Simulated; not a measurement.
# Quasiparticle gap of Ge3F2 (fluorine-terminated (110) film, 3 layers), part 2 of 2

Aim: the quasiparticle gap of Ge3F2 (fluorine-terminated (110) film, 3 layers), starting from PBEsol.

PBEsol, then G0W0 on it, plane waves, PAW. Known limits of the many-body steps: finite bands, screening cutoff and k mesh; no spin-orbit coupling in G0W0.

So far. Step 3 (The PBEsol band structure): Over mesh and path the gap is 0.581 eV, from k = Γ to k = (0.000, 0.350, 0.000). The least direct gap found is 0.939 eV, at k = (0.000, 0.100, 0.000). The program's warnings for this run: xc potential rough in thin density.

In doubt: masses and optical values from hybrid runs of this build are listed as unsure (in some of the runs), which bears on the screening that GW takes from such a start.

**4. G0W0 on the 4×4×1 mesh**

G0W0 replaces the xc potential by a self-energy built once from the orbitals of the start. Levels are corrected in the window of bands that the input names, at points of the mesh.

This step: G0W0 on PBEsol, plane waves, PAW; PAW set soft_1.

Input file input.yaml:

```yaml
crystal:
  lattice:
    - [4.000810168, 0.0, 0.0]
    - [0.0, 5.658, 0.0]
    - [0.0, 0.0, 36.8]
  atoms:
    - { symbol: Ge, position: [0.0, 0.0031341128, 0.4458517281] }
    - { symbol: Ge, position: [0.0, 0.7493803981, 0.5] }
    - { symbol: Ge, position: [0.5, 0.5006196019, 0.5] }
    - { symbol: Ge, position: [0.5, 0.2468658872, 0.4458517281] }
    - { symbol: Ge, position: [0.0, 0.0031341128, 0.5541482719] }
    - { symbol: Ge, position: [0.5, 0.2468658872, 0.5541482719] }
    - { symbol: F, position: [0.0, 0.8189139309, 0.4079086255] }
    - { symbol: F, position: [0.5, 0.4310860691, 0.4079086255] }
    - { symbol: F, position: [0.0, 0.8189139309, 0.5920913745] }
    - { symbol: F, position: [0.5, 0.4310860691, 0.5920913745] }
  periodic: [true, true, false]
kpoints:
  mp_grid: { grid: [4, 4, 1] }
hamiltonian:
  xc: pbesol
  pseudopotentials: { kind: paw, paw: { folder: soft_1 }, xc_functional: pbe }
scf:
  occupations: { method: fixed }
  convergence: { dr2_threshold: 1.0e-10 }
gw:
  n_empty_bands: 1228
  ecut_chi: 75.0
  qp_bands: [v3, c3]
  qp_kpoints: band_edges
  screening: { model: contour_deformation }
```

The run is started by

```
$ dft run input.yaml --threads 3 --pin off --max-ram 92160MiB --backend cuda --events-out ev --progress --plain --runs-dir out --devices 1 --max-vram 13GiB
```

Numbers of over 12 decimals in the logs are rounded to 6 here.

Output:

```text
GPUs: using 1 of 1 available (devices: 1).
[...]
GPU FFT provider: cuFFT
GPU libraries: cuBLAS 13.8.2, cuFFT 12.4.0, cuSOLVER 12.3.4
Crystal: 10 atoms, lattice volume = 833.026 Å³
Basis set: ecut = 420 eV, 16365 PW (Γ)
Bands: 68, of which v1, the nominal top of the filled ones, is band 56 counted from 1 (55 counted from 0)
Symmetry: 8 space group operations
[...]
k-points: 9 of 16
[...]
GPU buffer pool allocated for 270000 grid points (all kernels)
[...]
SCF iter   1: F=—  HF=-28724.721005 eV  |F-HF|=—  |Δ(HF+E_count)|=         —  Δρ=3.65e-2  dr2=1.10e1  ethr=3.10e-3  ⟨swp⟩=5.4  Hψ=2510  notcnv=0  defer=83
[...]
SCF iter  12: F=-28721.944605 eV  HF=-28721.944605 eV  |F-HF|=5.57e-10  |Δ(HF+E_count)|=  1.64e-10  Δρ=5.03e-8  dr2=2.71e-11  ethr=1.00e-12  ⟨swp⟩=19.4  Hψ=3306  notcnv=0
SCF 1 converged in 12 iterations: F = -28721.944605 eV  dr2 = 2.71e-11
[...]
the band table was solved once the SCF had ended and its energy, with any forces and stress, was formed, with the checks that follow a solve (3019 applications of the Hamiltonian). They found nothing against the state; the energy, forces and stress were not computed again (output.eigenvalues in the input reference)
[...]
G₀W₀ screening: q 1/9
[... further progress lines ...]
SCF converged after 12 iterations
Free energy (F): -28721.944605 eV
[...]
Internal energy: -28721.944605 eV  (E = F + TS)
E sigma→0 (E₀):  -28721.944605 eV
Fermi energy:    -6.777018 eV
[...]
--- Band table (eV; the first three rows and the last of 9) ---
  k-point 0: bands = [... 52 lower, -8.9310, -8.5611, -7.5357, -6.7770, -5.8384, -5.5608, -5.0060, -4.6385, ... 8 higher]
  k-point 1: bands = [... 52 lower, -8.7313, -8.3075, -7.4967, -7.2493, -6.1703, -5.2322, -5.2209, -4.3306, ... 8 higher]
  k-point 2: bands = [... 52 lower, -8.3417, -7.8589, -7.6152, -7.4576, -6.1702, -5.5378, -5.0304, -4.1287, ... 8 higher]
  k-point 8: bands = [... 52 lower, -8.8030, -8.8030, -8.6961, -8.6961, -5.2495, -5.2495, -3.3494, -3.3494, ... 8 higher]
  ° read free of the cell's end (the report's vacuum.weakly_bound_levels)
--- G₀W₀: contour deformation, 7 samples at zero and on the imaginary axis and 1 off it, 16 q-points, 1228 empty bands' worth ---
  eigenvalues of the whole cell's RPA ε∞ on this k-mesh (on a slab, of 1 + 4πα/V) = 1.1707, 2.4674, 11.8152; static W/v taken at q = 0 is 0.387799
  gw.qp_kpoints: band_edges: 5 of 9 stored k-points solved, in 1 pass; an edge of the gap read off the rows below is read off those points alone
    valence top: of the k-points left out ik 5 came nearest to being solved in a further pass, in band 56 (counted from 1, as in the quasiparticle table): it holds the edge there only if its correction is more favourable than any solved in that band by at least 1.117 eV; those differ by 0.130 eV
    conduction bottom: of the k-points left out ik 3 came nearest to being solved in a further pass, in band 57 (counted from 1, as in the quasiparticle table): it holds the edge there only if its correction is more favourable than any solved in that band by at least 0.538 eV; those differ by 0.403 eV
    ik  band        ε_KS         Σx   Σc(E_QP)       V_xc       Z   E_QP_lin       E_QP  E_QP is
     0    54     -8.5611   -16.2798     1.5159   -14.3939  0.6883    -8.9442    -8.9310  root
     0    55     -7.5357   -18.0254     1.9174   -15.6576  0.6804    -8.0087    -7.9860  root
     0    56     -6.7770   -16.7414     1.1683   -15.2062  0.6987    -7.1558    -7.1439  root
     0    57     -5.8384   -14.1268    -3.4842   -18.3700  0.6986    -5.0084    -5.0793  root
     0    58     -5.5608    -7.4452    -3.7244   -11.4519  0.7063    -5.2718    -5.2784  root
     0    59     -5.0060    -7.9587    -3.6254   -11.9318  0.7035    -4.6482    -4.6584  root
     1    54     -8.3075   -18.5813     2.1205   -16.0430  0.6804    -8.7414    -8.7254  root
     1    55     -7.4967   -18.2139     1.9405   -15.8170  0.6848    -7.9742    -7.9532  root
     1    56     -7.2493   -16.8717     1.4170   -15.0564  0.6931    -7.6621    -7.6476  root
     1    57     -6.1703   -10.9893    -3.4168   -14.9176  0.7040    -5.6290    -5.6588  root
     1    58     -5.2322    -9.9673    -3.5197   -13.9374  0.7008    -4.7623    -4.7817  root
     1    59     -5.2209    -8.2810    -3.6993   -12.3306  0.7032    -4.8594    -4.8706  root
     2    54     -7.8589   -18.2356     2.1230   -15.6323  0.6771    -8.3649    -8.3393  root
     2    55     -7.6152   -18.0480     1.7870   -15.8628  0.6896    -8.0276    -8.0134  root
     2    56     -7.4576   -18.3993     1.9690   -15.9721  0.6860    -7.9367    -7.9158  root
     2    57     -6.1702    -9.9966    -3.3760   -13.7787  0.7027    -5.7486    -5.7642  root
     2    58     -5.5378   -11.1257    -3.4879   -15.1536  0.7025    -4.9660    -4.9977  root
     2    59     -5.0304    -7.9959    -3.6402   -11.9520  0.7006    -4.7056    -4.7145  root
     6    54     -9.5799   -19.7415     3.1923   -15.9726  0.6707   -10.2046   -10.1565  root
     6    55     -8.4031   -19.0377     2.4807   -16.0605  0.6777    -8.9255    -8.8996  root
     6    56     -8.4031   -19.0377     2.4807   -16.0605  0.6777    -8.9255    -8.8996  root
     6    57     -5.1131    -8.9108    -3.5599   -12.8263  0.7003    -4.7459    -4.7574  root
     6    58     -5.1131    -8.9108    -3.5599   -12.8263  0.7003    -4.7459    -4.7574  root
     6    59     -4.4752    -8.4935    -3.6658   -12.5081  0.7022    -4.1158    -4.1264  root
     8    54     -8.8030   -19.1429     2.7181   -15.9027  0.6701    -9.3556    -9.3251  root
     8    55     -8.6961   -17.1936     1.8756   -14.9035  0.6816    -9.1271    -9.1106  root
     8    56     -8.6961   -17.1936     1.8756   -14.9035  0.6816    -9.1271    -9.1106  root
     8    57     -5.2495   -11.3573    -3.3755   -15.2331  0.6990    -4.7237    -4.7492  root
     8    58     -5.2495   -11.3573    -3.3755   -15.2331  0.6990    -4.7237    -4.7492  root
     8    59     -3.3494    -8.0549    -4.0696   -12.5130  0.6878    -2.9461    -2.9610  root
```

Wall time 1.8 min (1 × NVIDIA H100 80GB HBM3 (shared by 6 runs) with 3 threads of AMD EPYC 7R13 (Zen 3), shared host); peak memory 6.9 GiB; 3.2 min of CPU time.

Numbers from this step:

| Quantity | Value |
| --- | --- |
| bands summed | 1284 |
| plane waves in the screening matrix | 1193 |
| q-points in the mesh | 16 |
| G0W0 gap over the corrected points | 1.380 eV |
| k of the valence top | 0, 0, 0 |
| k of the conduction bottom | 0, -0.5, 0 |
| starting gap on the mesh | 0.6067 eV |
| Z at the valence top | 0.6987 |
| Z at the conduction bottom | 0.7027 |
| least direct G0W0 gap over the corrected points | 1.865 eV |

Over 5 of 9 irreducible mesh points the G0W0 gap is 1.380 eV, from k = Γ to k = (0.000, -0.500, 0.000). The PBEsol gap of this run on the mesh is 0.607 eV. The two states that bound the G0W0 gap lie that far apart at the start, so the correction of the gap is 1.380 − 0.607 = +0.773 eV. The start of this run differs from the step before in mesh (6×4×1 and 4×4×1).

Labels follow the order of the start: v1 is the top filled band, c1 the lowest empty one; levels that stay degenerate share a row, the window can cut a multiplet, doubted levels are not marked in this list, bands outside the window were not corrected, and the list may be a part of the corrected levels. Levels before and after the correction, in eV, zero at the valence-band top of each column:

```tsv
	conduction bottom	valence top
Kohn-Sham	0.61	0.00
G0W0	1.38	0.00
```

```tsv
	level	occupation	energy (eV)
Kohn-Sham	Γ v3	2	-1.784
Kohn-Sham	Γ v2	2	-0.759
Kohn-Sham	Γ v1	2	0.000
Kohn-Sham	Γ c1	0	0.939
Kohn-Sham	Γ c2	0	1.216
Kohn-Sham	Γ c3	0	1.771
Kohn-Sham	(0 -0.5 0) v3	2	-1.082
Kohn-Sham	(0 -0.5 0) v2	2	-0.838
Kohn-Sham	(0 -0.5 0) v1	2	-0.681
Kohn-Sham	(0 -0.5 0) c1	0	0.607
Kohn-Sham	(0 -0.5 0) c2	0	1.239
Kohn-Sham	(0 -0.5 0) c3	0	1.747
G0W0	Γ v3	2	-1.787
G0W0	Γ v2	2	-0.842
G0W0	Γ v1	2	0.000
G0W0	Γ c1	0	2.065
G0W0	Γ c2	0	1.865
G0W0	Γ c3	0	2.485
G0W0	(0 -0.5 0) v3	2	-1.195
G0W0	(0 -0.5 0) v2	2	-0.870
G0W0	(0 -0.5 0) v1	2	-0.772
G0W0	(0 -0.5 0) c1	0	1.380
G0W0	(0 -0.5 0) c2	0	2.146
G0W0	(0 -0.5 0) c3	0	2.429
```

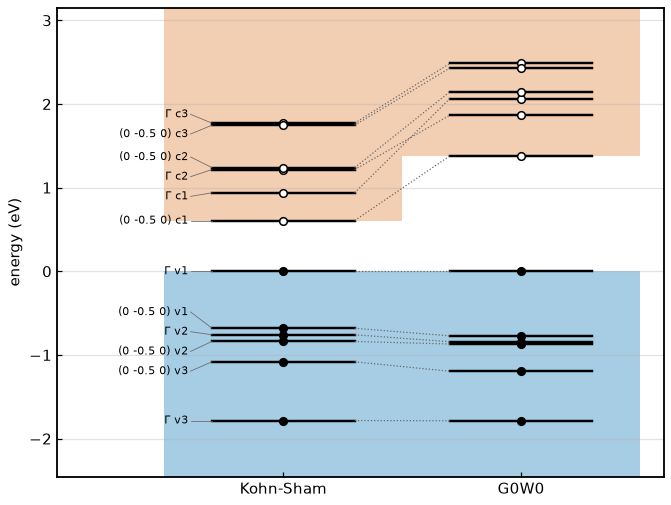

Levels before and after the correction. Shaded: valence and conduction bands. Filled marks are occupied levels, open marks empty ones.

The parts of the quasiparticle energy for the two states that bound the G0W0 gap, in eV on the run's own scale (QP = start + Σx + Σc − Vxc, with Σc at the quasiparticle energy):

```tsv
edge	k	band	start	Σx	Σc	Vxc	Z	QP
valence top	Γ	56	−6.777	−16.741	1.168	−15.206	0.699	−7.144
conduction bottom	(0.000, -0.500, 0.000)	57	−6.170	−9.997	−3.376	−13.779	0.703	−5.764
```

**5. Spin-orbit coupling in PBEsol**

This run has two-component orbitals with spin-orbit coupling.

This step: DFT, PBEsol with spin-orbit coupling, plane waves, PAW; PAW set soft_1.

input.yaml, as its differences from that of step 4:

```diff
@@ -18,14 +18,28 @@
 kpoints:
-  mp_grid: { grid: [4, 4, 1] }
+  mp_grid: { grid: [6, 4, 1] }
+  band_path:
+    path:
+      - [0.0, 0.0, 0.0]
+      - [0.5, 0.0, 0.0]
+      - [0.5, 0.5, 0.0]
+      - [0.0, 0.5, 0.0]
+      - [0.0, 0.35, 0.0]
+      - [0.0, 0.1, 0.0]
+    npoints: 1
 hamiltonian:
   xc: pbesol
-  pseudopotentials: { kind: paw, paw: { folder: soft_1 }, xc_functional: pbe }
+  pseudopotentials: { kind: paw_fr, paw: { folder: soft_1 }, xc_functional: pbe }
 scf:
-  occupations: { method: fixed }
-  convergence: { dr2_threshold: 1.0e-10 }
-gw:
-  n_empty_bands: 1228
-  ecut_chi: 75.0
-  qp_bands: [v3, c3]
-  qp_kpoints: band_edges
-  screening: { model: contour_deformation }
+  occupations: { method: fermi_dirac, width: 0.02 }
+  n_extra_bands: 14
+magnetization:
+  noncollinear: true
+  spin_orbit: true
+output:
+  eigenvalues: true
+  forces: true
+  stress: true
+  write_density: true
+  write_potential: true
+  elf: true
+  volumetric_format: npy
```

Output:

```text
[...]
GPUs: using 1 of 1 available (devices: 1).
[...]
non-collinear run that drives no moment, with spin-orbit: no starting moment large enough to seed its density (crystal.atoms[].spin), no starting occupations that ask for one, no magnetisation constraint and no magnetic field, so the semilocal B_xc is pinned to zero
[...]
GPU FFT provider: cuFFT
GPU libraries: cuBLAS 13.8.2, cuFFT 12.4.0, cuSOLVER 12.3.4
Crystal: 10 atoms, lattice volume = 833.026 Å³
Basis set: ecut = 420 eV, 16365 PW (Γ), exchange–correlation on 54×80×500 points (8 copies of the dense FFT grid, shifted against one another)
Bands: 126, of which v1, the nominal top of the filled ones, is band 112 counted from 1 (111 counted from 0)
Symmetry: 8 space group operations + 8 with time reversal
[...]
k-points: 12 of 24
Projection manifold: j_resolved (fully-relativistic pseudo-atomic orbitals)
[...]
GPU buffer pool allocated for 270000 grid points (all kernels)
[...]
SCF iter   1: F=—  HF=-28725.430678 eV  |F-HF|=—  |Δ(HF+E_count)|=         —  Δρ=3.64e-2  dr2=1.09e1  dr2_m=0.00e0 (ungated)  ethr=3.10e-3  |M|=0.00e0 ∫|m|=0.00e0 μB  |m|>n=0.0e0 m-floor=0.0e0 τ_xc=0.0e0  β_m=0.30  ⟨swp⟩=8.4  Hψ=4371  notcnv=0  defer=10
[...]
spin=Noncollinear: Resta preconditioning applied to the charge; magnetization (m_x, m_y, m_z) channels mix plain (no charge-response kernel on spin).
[...]
site 7: m = (+0.0000, +0.0000, +0.0000) μB, |m| = 0.0000 μB  (R = 0.72 Å)
  site 8: m = (+0.0000, +0.0000, +0.0000) μB, |m| = 0.0000 μB  (R = 0.72 Å)
  site 9: m = (+0.0000, +0.0000, +0.0000) μB, |m| = 0.0000 μB  (R = 0.72 Å)
Free energy (F): -28722.656268 eV
[...]
Internal energy: -28722.656268 eV  (E = F + TS)
E sigma→0 (E₀):  -28722.656268 eV
Entropy (-TS):   -0.000000 eV (-0.000 meV/atom)
Fermi energy:    -6.492292 eV
[...]
--- Forces (eV/Å), atoms counted from 1 ---
  atom   1  Ge    -0.00000000    -0.00376049     0.00151993
  atom   2  Ge    -0.00000000     0.00370753     0.00000000
  atom   3  Ge     0.00000000    -0.00370753    -0.00000000
  atom   4  Ge     0.00000000     0.00376049     0.00151993
  atom   5  Ge    -0.00000000    -0.00376049    -0.00151993
  atom   6  Ge     0.00000000     0.00376049    -0.00151993
  atom   7  F     -0.00000000    -0.00006652    -0.00102125
  atom   8  F      0.00000000     0.00006652    -0.00102125
  atom   9  F     -0.00000000    -0.00006652     0.00102125
  atom  10  F      0.00000000     0.00006652     0.00102125
  max |Σ_I F_I| component: 8.67e-19 eV/Å
--- 2D stress c σ (N/m, compression-positive) ---
        2.452804      -0.000000       0.000000
       -0.000000       0.629640       0.000000
        0.000000       0.000000       0.000000
  P = ½ c Tr σ = 1.5412 N/m
--- Band table (eV; the first three rows and the last of 12) ---
  k-point 0: bands = [... 108 lower, -7.5468, -7.5468, -6.7887, -6.7887, -5.8429, -5.8429, -5.5649, -5.5649, ... 10 higher]
  k-point 1: bands = [... 108 lower, -7.5058, -7.5058, -7.2594, -7.2594, -6.1742, -6.1742, -5.2416, -5.2416, ... 10 higher]
  k-point 2: bands = [... 108 lower, -7.6376, -7.6376, -7.4523, -7.4523, -6.1734, -6.1734, -5.5417, -5.5417, ... 10 higher]
  k-point 11: bands = [... 108 lower, -8.6862, -8.6862, -8.6862, -8.6862, -5.2581, -5.2581, -5.2581, -5.2581, ... 10 higher]
[key lines of the parts left out:]
SCF converged after 9 iterations
Magnetization: |M| = 0.0000 μB,  M = (+0.0000, +0.0000, +0.0000) μB
```

Wall time 12 s (1 × NVIDIA H100 80GB HBM3 (shared by 6 runs) with 3 threads); peak memory 2.3 GiB.

Numbers from this step:

```
gap                             : 0.5818 eV
valence top at                  : Γ
conduction bottom at            : k = (0.000, 0.350, 0.000)
least direct gap                : 0.9409 eV
cell height                     : 36.8 Å
thickness between outer atoms   : 6.778 Å
ionisation potential (top face) : 6.789 eV
electron affinity (top face)    : 6.207 eV
```

Over mesh and listed points the gap is 0.582 eV, from k = Γ to k = (0.000, 0.350, 0.000). The least direct gap found is 0.941 eV, at k = (0.000, 0.100, 0.000). PBEsol+SOC against PBEsol: 0.582 − 0.581 = +0.001 eV, with the same mesh, set of files (read in its fully relativistic form for the spin-orbit run) and cutoff, and both edges at the same k points. The spin-orbit run sees mesh and listed points alone, so its gap is an upper bound: the coupling can move an edge off these points, and the change over the zone, its sign included where it is small, is not known. The program's warnings for this run: xc potential rough in thin density.

**6. Side by side**

Each gap is the least one over the points named; times are wall times on shared hosts, not benchmarks. A G0W0 time includes the run's own self-consistent start. Runs with listed points see these and the mesh alone, so an edge that moves elsewhere is missed. Rows marked * are further runs, not shown as steps, whose inputs differ from the G0W0 step on the same start in the columns given; solver thresholds can differ too.

```tsv
level	mesh	files, cutoff	bands summed, screening	points	gap (eV)	valence top	conduction bottom	least direct gap (eV)	time
PBEsol	6×4×1	soft_1 PAW, 420 eV	-	mesh and path	0.581	Γ	(0.000, 0.350, 0.000)	0.939	10 s
PBEsol+SOC	6×4×1	soft_1 PAW, 420 eV	-	mesh and listed points	0.582	Γ	(0.000, 0.350, 0.000)	0.941	12 s
G0W0@PBEsol*	4×4×1	soft_1 PAW, 420 eV	552, 41 eV	all 9 irreducible mesh points	1.237	Γ	(0.000, -0.500, 0.000)	1.729	53 s
G0W0@PBEsol	4×4×1	soft_1 PAW, 420 eV	1284, 75 eV	5 of 9 irreducible mesh points	1.380	Γ	(0.000, -0.500, 0.000)	1.865	1.8 min
```

**7. Outcome**

```yaml
pbesol_gap_over_mesh_and_path: 0.581 eV, from k = Γ to k = (0.000, 0.350, 0.000)
g0w0_pbesol_gap_over_5_of_9_irreducible_mesh_points: 1.380 eV, from k = Γ to k = (0.000, -0.500, 0.000)
pbesol_soc_gap_over_mesh_and_listed_points: 0.582 eV
gw_settings: 4×4×1 mesh, 1228 empty bands, screening to 75 eV, PAW set soft_1 files
known_limits: finite bands, screening cutoff and k mesh; no spin-orbit coupling in G0W0
```

Over 5 of 9 irreducible mesh points the G0W0 gap is 1.380 eV, from k = Γ to k = (0.000, -0.500, 0.000). The PBEsol gap of this run on the mesh is 0.607 eV. The two states that bound the G0W0 gap lie that far apart at the start, so the correction of the gap is 1.380 − 0.607 = +0.773 eV. The valence state moves by −7.144 − (−6.777) = −0.367 eV and the conduction state by −5.764 − (−6.170) = +0.406 eV, on the run's own scale; with 552 bands the edge states move by −0.086 and +0.544 eV, so the split between the edges depends on the bands and cutoff. Over mesh and path, PBEsol puts the conduction bottom at k = (0.000, 0.350, 0.000), where no G0W0 correction was computed. The G0W0 gap over the whole zone is therefore not known from this run; at its settings it can only be equal to or under the 1.380 eV found, and no correction is carried over from another point. For the start itself the gap is 0.581 eV over mesh and path and 0.607 eV on the mesh of the G0W0 run, in runs that differ in mesh (6×4×1 and 4×4×1). From 552 bands and 41 eV to 1284 bands and 75 eV the gap moves by 1.380 − 1.237 = +0.143 eV; bands and screening cutoff rise together, so their parts are not told apart. Two runs can't test a law of convergence, so the limit is not known. G0W0 on other starts in this series, not shown as steps and not all at these settings: 1.943 eV on HSE06 (4×4×1, soft_1 PAW, 627 bands, 45 eV). PBEsol+SOC against PBEsol: 0.582 − 0.581 = +0.001 eV, with the same mesh, set of files (read in its fully relativistic form for the spin-orbit run) and cutoff, and both edges at the same k points. The spin-orbit run sees mesh and listed points alone, so its gap is an upper bound: the coupling can move an edge off these points, and the change over the zone, its sign included where it is small, is not known. What spin-orbit coupling does to the G0W0 levels was not computed, so no sum with the G0W0 gap is formed. The G0W0 runs are scalar-relativistic. No pair of G0W0 runs that differ in the mesh alone is shown (4×4×1 is a supercell whose nearest images lie 16 Å apart), so the error from the mesh is not known here. G0W0 is shown with one set of atomic data (soft_1 PAW), so the error from the files is not known here.

[Paths, hosts, dates, memory and timing lines, banners, echoed tables and standing remarks are left out of the program output.]

[Logs are printed without paths, hosts, clocks, repeated set-up lines and the standing remarks that a program may print on its own settings, such as how far it seeks lower states.]

[Runs of the session that timed out or met a known fault of the program may be left out.]

[Cells called generated may have been cut or substituted from an entry of the Crystallography Open Database or the Materials Project.]

[Hosts, paths, dates, database ids (printed as entryN), source tags and the programs' standing remarks are cut or masked in the printed files.]
